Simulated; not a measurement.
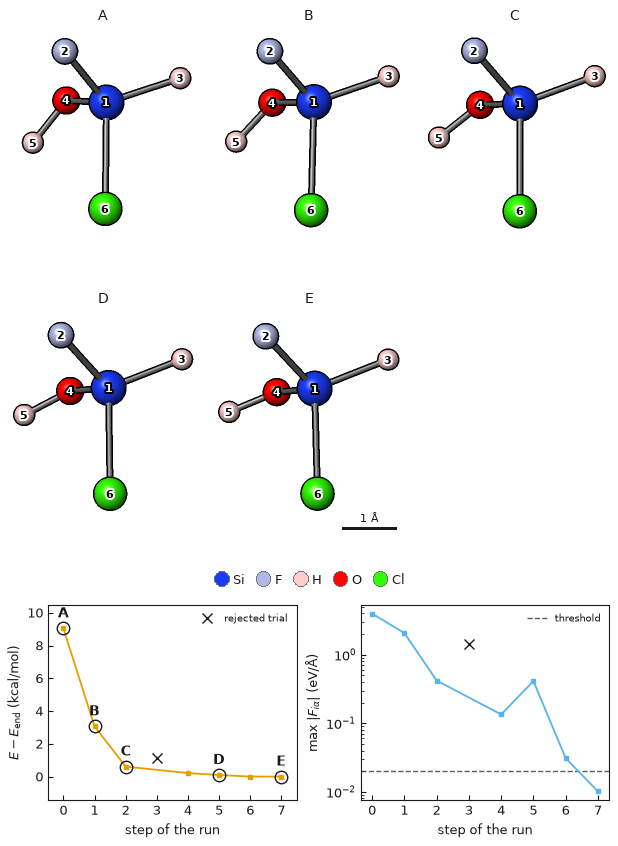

Frames of a relaxation of SiH₂OClF, marked on the history of the run. The picture is a ball-and-stick view, seen from a free direction.

The run prepares the start of a later molecular dynamics calculation, from a guessed geometry.

These are results of an electronic-structure code, RKS PBE/6-31G, not measurements.

The input:
```yaml
crystal:
  periodic: [false, false, false]
  atoms:
    - { symbol: Si, position_ang: [0.0, 0.0, 0.0] }
    - { symbol: F, position_ang: [0.0, 0.0, 1.59] }
    - { symbol: H, position_ang: [1.3768, 0.0, -0.4862] }
    - { symbol: O, position_ang: [-0.7913, 1.3709, -0.5594] }
    - { symbol: H, position_ang: [-1.7491, 1.1401, -0.7818] }
    - { symbol: Cl, position_ang: [-1.0032, -1.7381, -0.7093] }
basis:
  gaussian: { orbitals: "6-31G" }
hamiltonian:
  xc: pbe
relax:
  f_tol: 0.02
  max_steps: 40
output:
  orbitals: {}
```

Command:
```bash
dft run input.yaml --threads 1 --pin off --max-ram 2048MiB --backend cpu --events-out ev --progress --plain --runs-dir out
```

What happens along the run?

Answer. The atom that moves furthest after the best rigid fit is H5 (0.35 Å). By element the largest moves are H 0.35 Å, Cl 0.22 Å, O 0.19 Å, F 0.11 Å, Si 0.07 Å. Near-neighbour distances that change, for instance: Si1–F2 1.590 → 1.702 Å, Si1–Cl6 2.128 → 2.177 Å, Si1–H3 1.460 → 1.492 Å, O4–H5 1.010 → 0.981 Å. Among the angles between lasting bonds that change: Si1–O4–H5 109.5° → 124.4°, F2–Si1–Cl6 109.5° → 105.5°, H3–Si1–O4 109.5° → 106.9°. Among other motions, groups turn about Si1–O4 by about 35°. Over 6 accepted moves (7 points after the start) the energy falls by 9.04 kcal/mol. The largest force component goes from 4 to 0.01 eV/Å. The line search rejected the trial step at point 3 of the run, counted from 0. Cost: 18 s on 1 thread of Arm Neoverse V1, with other jobs on the host, peak memory 0.14 GiB. From step 0 to 1: H5 moves most (0.07 Å), energy −5.98 kcal/mol. From step 1 to 2: H5 moves most (0.12 Å), energy −2.45 kcal/mol. From step 2 to 5: H5 moves most (0.12 Å), energy −0.51 kcal/mol. From step 5 to 7: H5 moves most (0.06 Å), energy −0.10 kcal/mol.

```tsv
step	E − E(0), kcal/mol	largest force component, eV/Å	note
0	0.00	3.9782	
1	-5.98	2.0739	
2	-8.43	0.4205	
3	-7.93	1.4369	rejected
4	-8.82	0.1346	
5	-8.94	0.4127	
6	-9.04	0.0309	
7	-9.04	0.0101
```

Limits of the set-up: the basis has no polarisation functions, which atoms past neon need.
